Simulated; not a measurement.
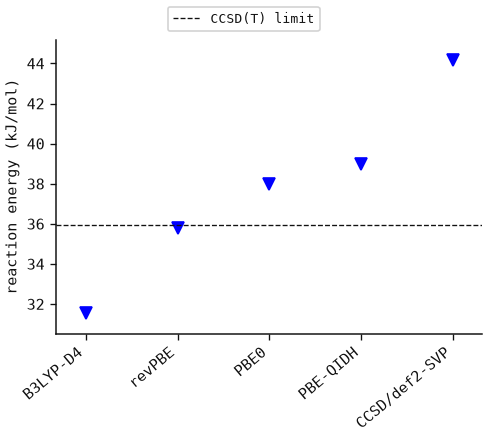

Electronic reaction energy of Ge₂H₆ ([GeH3][GeH3]) + CH₅BO (BCO) → CH₇BGeO (B[CH](O)[GeH3]) + GeH₄ ([GeH4]) (SMILES in brackets) at several levels (functionals in def2-TZVPP unless a basis is named), isolated molecules at PBE0-D4 triple-zeta geometries, minima by their frequencies, no zero-point or thermal terms. The line is frozen-core CCSD(T) at the basis limit (MP2 extrapolated from triple and quadruple zeta, plus CCSD(T) less MP2 in a smaller set). PBE-QIDH holds a correlation term that converges slowly with the basis, so part of the distance to the limit is basis error. No dispersion term is added to revPBE, PBE0 and PBE-QIDH. The distance of CCSD/def2-SVP to the limit includes basis error.

### What do zero-point energy and temperature add?

Zero-point change −11.9 kJ/mol; at 298.15 K and 1 bar the CCSD(T) limit plus thermal terms gives an enthalpy of reaction of 25.8 and a free energy of 27.1 kJ/mol (harmonic PBE0-D4 modes, ideal gas).

### Give the values.

```
        level  kJ/mol  less CCSD(T) limit
     B3LYP-D4    31.5                −4.4
       revPBE    35.8                −0.2
         PBE0    38.0                 2.0
     PBE-QIDH    39.0                 3.0
CCSD/def2-SVP    44.2                 8.2
CCSD(T) limit    36.0                 0.0
```

Caveats: no scalar relativity up to krypton; outer-core shells are correlated without core-valence functions, which makes the correlated values less sure.
